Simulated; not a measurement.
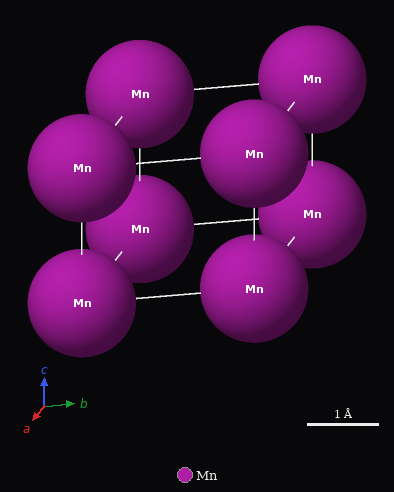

Fig. 1: The structure as given in the input (spheres-only view of the cell of the calculation, seen at an oblique angle).

Run report: Mn, single-point calculation (part 1 of 2)

System: Mn (P6/mmm, 1 atom in the cell).
Method: DFT, PBE, plane waves, PAW, Ueff = 1 eV on Mn d.

The run did not end well.

Input:
```yaml
crystal:
  lattice:
    - [2.4818504461, 0.0, 0.0]
    - [-1.2409252231, 2.1493455347, 0.0]
    - [0.0, 0.0, 2.1347818396]
  atoms:
    - { symbol: Mn, position: [0.0, 0.0, 0.0], spin: 3.0 }
magnetization:
  spin_polarized: true
kpoints:
  mp_grid: { grid: [18, 18, 17] }
  band_path:
    path:
      - [0.0, 0.0, 0.0]
      - [0.5, 0.0, 0.0]
      - [0.3333333333, 0.3333333333, 0.0]
      - [0.0, 0.0, 0.0]
      - [0.0, 0.0, 0.5]
      - [0.5, 0.0, 0.5]
      - [0.3333333333, 0.3333333333, 0.5]
      - [0.0, 0.0, 0.5]
      - [0.5, 0.0, 0.5]
    npoints: 8
scf:
  occupations: { method: methfessel_paxton, width: 0.2 }
hamiltonian:
  xc: pbe
  pseudopotentials: { kind: paw }
  hubbard: { sites: [{ species: Mn, l: d, u_eff: 1.0 }], double_counting: fll }
output:
  forces: true
  stress: true
  eigenvalues: true
  populations: true
  write_density: true
  write_potential: true
  elf: true
  volumetric_format: npy
```

Launched with:
```bash
dft run input.yaml --threads 1 --pin off --max-ram 3072MiB --backend cpu --events-out ev --progress --plain --runs-dir out
```

What the program printed:
```
Mn: projections on atomic orbitals take those of the free atom [Ne] 3s2 3p6 3d5 4s2, of charge +0.00 (hamiltonian.pseudopotentials.projection_atoms); the dataset's partial waves leave at most 9.0e-7 of an orbital's norm unspanned inside its sphere
Engine: dft, aarch64-unknown-linux-gnu
Pseudopotentials: kind: paw
Pseudopotential: Mn, paw, valence charge 15, recommended cutoff 420 eV (normal), Mn.paw
Functional definition: PBE
  parameter kappa = 0.804
  parameter beta = 0.06672455060314922
  exchange = pbe_x(kappa = kappa, mu = beta*pi^2/3)
  correlation = pbe_c(beta = beta)
Crystal: 1 atoms, lattice volume = 11.388 Å³
Basis set: ecut = 420 eV, 205 PW (Γ), exchange–correlation on 36×36×30 points (8 copies of the dense FFT grid, shifted against one another)
Bands: 13, of which v1, the nominal top of the filled ones, is band 8 counted from 1 (7 counted from 0)
Symmetry: 24 space group operations
Space group: P6/mmm (ITA 191), of the structure as read, at distance tolerance 2.2e-5 Å
Magnetic group: BNS 191.233 (UNI 1463), of the structure as read, at distance tolerance 2.2e-5 Å
k-points: 333 of 5508
Non-local potential: Mn, projectors of the file, l = 0: 3, l = 1: 2, l = 2: 3, l = 3: 1
PAW form: soft (Blöchl's): semilocal exchange-correlation on the pseudo side does not see the compensation charge
PAW one-centre angular grid: Mn, 590 points (default); XC on 64 Gauss nodes
Initial density: superposition of atomic densities (chi_scale 0.1, normalization cell)
Starting moments: Σ|m| = 3 μB on 1 of 1 site
Initial wavefunctions: pseudopotential atomic-orbital guess
Functional: x = pbe(κ = 0.804, μ = 0.2195149727645171), c = pbe(β = 0.06672455060314922)
iter 1 solved again at ethr=8.66e-4 eV; its pass at ethr=3.10e-3 eV (dr2=1.30e-1 eV) is discarded
SCF iter   1: F=—  HF=-3896.706272 eV  |F-HF|=—  |Δ(HF+E_count)|=         —  Δρ=6.61e-2 (↑6.61e-2 ↓4.61e-2)  dr2=1.30e-1  dr2_m=2.86e-1  M=2.315 μB ∫|m|=2.340 μB  β_m=0.30  ethr=8.66e-4  ⟨swp⟩=1.0  Hψ=54794  notcnv=0
preconditioner: auto → none  [metal: Δε(μ)=0.008 eV  Ē_g=12.684 eV  σ=0.200 eV  W_gap=0.02  n_scr=0 (ndim 8)  ℏωp=29.1 eV  f_vac=0.000  D(μ)=1.47/eV (n_scr^D=20)]
SCF iter   2: F=—  HF=-3896.770338 eV  |F-HF|=—  |Δ(HF+E_count)|=   6.41e-2  Δρ=4.32e-2 (↑3.82e-2 ↓4.32e-2)  dr2=1.24e-2  dr2_m=1.64e-1  M=2.262 μB ∫|m|=2.294 μB  β_m=0.30  ethr=8.66e-4  ⟨swp⟩=2.5  Hψ=14936  notcnv=0
SCF iter   3: F=—  HF=-3896.829590 eV  |F-HF|=—  |Δ(HF+E_count)|=   5.93e-2  Δρ=3.64e-2 (↑3.38e-2 ↓3.64e-2)  dr2=5.75e-3  dr2_m=1.24e-1  M=2.190 μB ∫|m|=2.229 μB  β_m=0.30  ethr=8.24e-5  ⟨swp⟩=1.7  Hψ=12903  notcnv=0
SCF iter   4: F=—  HF=-3896.869164 eV  |F-HF|=—  |Δ(HF+E_count)|=   3.96e-2  Δρ=3.04e-2 (↑2.80e-2 ↓3.04e-2)  dr2=8.14e-4  dr2_m=8.88e-2  M=2.134 μB ∫|m|=2.178 μB  β_m=0.30  ethr=3.83e-5  ⟨swp⟩=2.0  Hψ=15420  notcnv=0
SCF iter   5: F=—  HF=-3896.893816 eV  |F-HF|=—  |Δ(HF+E_count)|=   2.47e-2  Δρ=2.70e-2 (↑2.70e-2 ↓2.60e-2)  dr2=3.07e-4  dr2_m=7.30e-2  M=2.076 μB ∫|m|=2.123 μB  β_m=0.30  ethr=5.43e-6  ⟨swp⟩=2.6  Hψ=13215  notcnv=0  defer=2
SCF iter   6: F=—  HF=-3896.910628 eV  |F-HF|=—  |Δ(HF+E_count)|=   1.68e-2  Δρ=2.39e-2 (↑2.39e-2 ↓2.34e-2)  dr2=7.17e-5  dr2_m=5.83e-2  M=2.026 μB ∫|m|=2.075 μB  β_m=0.30  ethr=2.04e-6  ⟨swp⟩=2.0  Hψ=13424  notcnv=0  defer=2
SCF iter   7: F=—  HF=-3896.922571 eV  |F-HF|=—  |Δ(HF+E_count)|=   1.19e-2  Δρ=2.23e-2 (↑2.23e-2 ↓2.14e-2)  dr2=1.38e-4  dr2_m=4.97e-2  M=1.976 μB ∫|m|=2.027 μB  β_m=0.30  ethr=4.78e-7  ⟨swp⟩=2.2  Hψ=13479  notcnv=0  defer=3
SCF iter   8: F=—  HF=-3896.931629 eV  |F-HF|=—  |Δ(HF+E_count)|=   9.06e-3  Δρ=2.03e-2 (↑2.03e-2 ↓2.00e-2)  dr2=1.20e-5  dr2_m=4.23e-2  M=1.930 μB ∫|m|=1.982 μB  β_m=0.30  ethr=4.78e-7  ⟨swp⟩=2.0  Hψ=14039  notcnv=0  defer=40
SCF iter   9: F=—  HF=-3896.939007 eV  |F-HF|=—  |Δ(HF+E_count)|=   7.38e-3  Δρ=2.06e-2 (↑2.06e-2 ↓1.87e-2)  dr2=6.45e-4  dr2_m=4.00e-2  M=1.880 μB ∫|m|=1.934 μB  β_m=0.30  ethr=7.98e-8  ⟨swp⟩=2.0  Hψ=14270  notcnv=0  defer=110
Mixer restart at iter 9: flushing history
spin-set hold released at iteration 9 (site moments contracting): the magnetisation degrees of freedom join the quasi-Newton model from the next iteration; the mixer history was flushed
SCF iter  10: F=—  HF=-3898.211041 eV  |F-HF|=—  |Δ(HF+E_count)|=         —  Δρ=2.29e-1 (↑2.29e-1 ↓2.02e-1)  dr2=6.34e-2  dr2_m=4.83e0  M=0.168 μB ∫|m|=0.187 μB  β_m=1.00  ethr=7.98e-8  ⟨swp⟩=2.3  Hψ=14265  notcnv=0  defer=134
Mixer restart at iter 10: flushing history
SCF iter  11: F=—  HF=-3897.155748 eV  |F-HF|=—  |Δ(HF+E_count)|=    1.06e0  Δρ=3.75e-2 (↑3.58e-2 ↓3.75e-2)  dr2=4.03e-1  dr2_m=2.03e-4  M=0.176 μB ∫|m|=0.184 μB  β_m=0.30  ethr=3.33e-4  ⟨swp⟩=2.5  Hψ=18355  notcnv=0  defer=332
SCF iter  12: F=—  HF=-3897.046467 eV  |F-HF|=—  |Δ(HF+E_count)|=   1.09e-1  Δρ=3.63e-3 (↑3.63e-3 ↓7.34e-4)  dr2=6.62e-4  dr2_m=4.21e-4  M=0.169 μB ∫|m|=0.176 μB  β_m=0.29  ethr=3.33e-4  ⟨swp⟩=2.1  Hψ=21742  notcnv=0  defer=423
SCF iter  13: F=—  HF=-3897.046406 eV  |F-HF|=—  |Δ(HF+E_count)|=   6.13e-5  Δρ=1.66e-3 (↑1.66e-3 ↓1.63e-3)  dr2=2.58e-5  dr2_m=2.66e-4  M=0.169 μB ∫|m|=0.175 μB  β_m=0.65  ethr=4.42e-6  ⟨swp⟩=2.6  Hψ=12606  notcnv=0  defer=423
SCF iter  14: F=—  HF=-3897.030160 eV  |F-HF|=—  |Δ(HF+E_count)|=         —  Δρ=3.68e-4 (↑1.39e-4 ↓3.68e-4)  dr2=1.49e-5  dr2_m=3.25e-6  M=0.169 μB ∫|m|=0.173 μB  β_m=0.65  ethr=1.72e-7  ⟨swp⟩=2.0  Hψ=13412  notcnv=0  defer=423
Mixer restart at iter 14: flushing history
iteration 14: the input's own smearing fills from here on; a Gaussian of 0.2 eV has filled iterations ahead of it
SCF iter  15: F=—  HF=-3897.030161 eV  |F-HF|=—  |Δ(HF+E_count)|=   3.79e-7  S|Δr|=    0.00e0  Δρ=2.88e-4 (↑2.88e-4 ↓9.16e-5)  dr2=5.78e-6  dr2_m=2.44e-6  M=0.170 μB ∫|m|=0.174 μB  β_m=0.61  ethr=9.94e-8  ⟨swp⟩=2.5  Hψ=12003  notcnv=0  defer=423
SCF iter  16: F=—  HF=-3897.030160 eV  |F-HF|=—  |Δ(HF+E_count)|=   3.05e-7  S|Δr|=    0.00e0  Δρ=2.11e-4 (↑7.90e-5 ↓2.11e-4)  dr2=2.88e-6  dr2_m=1.66e-6  M=0.170 μB ∫|m|=0.175 μB  β_m=0.66  ethr=3.85e-8  ⟨swp⟩=2.3  Hψ=13030  notcnv=0  defer=423
SCF iter  17: F=—  HF=-3897.030161 eV  |F-HF|=—  |Δ(HF+E_count)|=   3.08e-7  S|Δr|=    0.00e0  Δρ=1.34e-4 (↑1.34e-4 ↓1.12e-4)  dr2=5.26e-7  dr2_m=1.33e-6  M=0.171 μB ∫|m|=0.175 μB  β_m=0.71  ethr=1.92e-8  ⟨swp⟩=2.8  Hψ=12985  notcnv=0  defer=423
SCF iter  18: F=—  HF=-3897.030161 eV  |F-HF|=—  |Δ(HF+E_count)|=   7.37e-7  S|Δr|=    0.00e0  Δρ=1.26e-4 (↑1.26e-4 ↓8.94e-5)  dr2=1.14e-7  dr2_m=1.19e-6  M=0.172 μB ∫|m|=0.177 μB  β_m=0.55  ethr=3.51e-9  ⟨swp⟩=2.3  Hψ=11922  notcnv=0  defer=423
SCF iter  19: F=—  HF=-3897.030162 eV  |F-HF|=—  |Δ(HF+E_count)|=   7.17e-7  S|Δr|=    0.00e0  Δρ=1.06e-4 (↑1.06e-4 ↓9.61e-5)  dr2=9.30e-9  dr2_m=1.07e-6  M=0.174 μB ∫|m|=0.178 μB  β_m=0.08  ethr=6.67e-10  ⟨swp⟩=9.4  Hψ=50299  notcnv=0
SCF iter  20: F=—  HF=-3897.030163 eV  |F-HF|=—  |Δ(HF+E_count)|=   5.54e-7  S|Δr|=    0.00e0  Δρ=9.89e-5 (↑9.80e-5 ↓9.89e-5)  dr2=3.21e-9  dr2_m=1.01e-6  M=0.175 μB ∫|m|=0.179 μB  β_m=0.03  ethr=6.20e-11  ⟨swp⟩=7.3  Hψ=48076  notcnv=0
SCF iter  21: F=—  HF=-3897.030163 eV  |F-HF|=—  |Δ(HF+E_count)|=   8.05e-7  S|Δr|=    0.00e0  Δρ=9.66e-5 (↑9.40e-5 ↓9.66e-5)  dr2=6.10e-9  dr2_m=9.42e-7  M=0.176 μB ∫|m|=0.181 μB  β_m=0.03  ethr=2.14e-11  ⟨swp⟩=7.7  Hψ=50017  notcnv=0
SCF iter  22: F=—  HF=-3897.030164 eV  |F-HF|=—  |Δ(HF+E_count)|=   9.43e-7  S|Δr|=    0.00e0  Δρ=8.59e-5 (↑8.06e-5 ↓8.59e-5)  dr2=2.46e-8  dr2_m=7.04e-7  M=0.178 μB ∫|m|=0.183 μB  β_m=0.45  ethr=2.14e-11  ⟨swp⟩=8.4  Hψ=54641  notcnv=0
SCF iter  23: F=—  HF=-3897.030172 eV  |F-HF|=—  |Δ(HF+E_count)|=   7.34e-6  S|Δr|=    0.00e0  Δρ=5.43e-5 (↑5.43e-5 ↓4.85e-5)  dr2=8.22e-8  dr2_m=2.21e-7  M=0.196 μB ∫|m|=0.201 μB  β_m=0.74  ethr=2.14e-11  ⟨swp⟩=10.1  Hψ=62805  notcnv=0
SCF iter  24: F=—  HF=-3897.030174 eV  |F-HF|=—  |Δ(HF+E_count)|=   2.66e-6  S|Δr|=    0.00e0  Δρ=1.82e-5 (↑1.82e-5 ↓1.59e-5)  dr2=1.83e-8  dr2_m=2.02e-8  M=0.211 μB ∫|m|=0.217 μB  β_m=0.87  ethr=2.14e-11  ⟨swp⟩=10.1  Hψ=60794  notcnv=0
SCF iter  25: F=—  HF=-3897.030174 eV  |F-HF|=—  |Δ(HF+E_count)|=   9.03e-8  S|Δr|=    0.00e0  Δρ=4.20e-6 (↑4.20e-6 ↓3.37e-6)  dr2=1.80e-9  dr2_m=8.28e-10  M=0.214 μB ∫|m|=0.219 μB  β_m=0.86  ethr=2.14e-11  ⟨swp⟩=8.2  Hψ=51807  notcnv=0
SCF iter  26: F=-3897.030174 eV  HF=-3897.030174 eV  |F-HF|=4.00e-10  |Δ(HF+E_count)|=   1.59e-9  S|Δr|=    0.00e0  Δρ=1.65e-6 (↑1.65e-6 ↓1.08e-6)  dr2=4.49e-10  dr2_m=2.46e-11  M=0.214 μB ∫|m|=0.220 μB  ethr=1.20e-11  ⟨swp⟩=6.1  Hψ=36885  notcnv=0
SCF 1 converged in 26 iterations: F = -3897.030174 eV  dr2 = 4.49e-10
  greatest PAW one-centre occupation: 1.000 electrons in one spin orbital (limit 2), on the Mn atom at site 0 (counted from 0), in its partial waves of l = 0
Initial density: read from a saved state, or passed on in memory by an earlier SCF of this step, an earlier step, the calling program or the single point that the run made first
Starting moments: Σ|m| = 3 μB on 1 of 1 site; this step starts from the density that it was given
Initial wavefunctions: those read from a saved state, or passed on in memory by an earlier step or the calling program
iter 1 solved again at ethr=1.16e-7 eV; its pass at ethr=3.10e-3 eV (dr2=1.74e-5 eV) is discarded
```

Cost: the run behind this was stopped at its time limit after 2.2 min of wall time on one thread of Arm Neoverse V2, with a peak memory of 1.3 GiB. The host was shared, so the time is rough. The program was a development build.
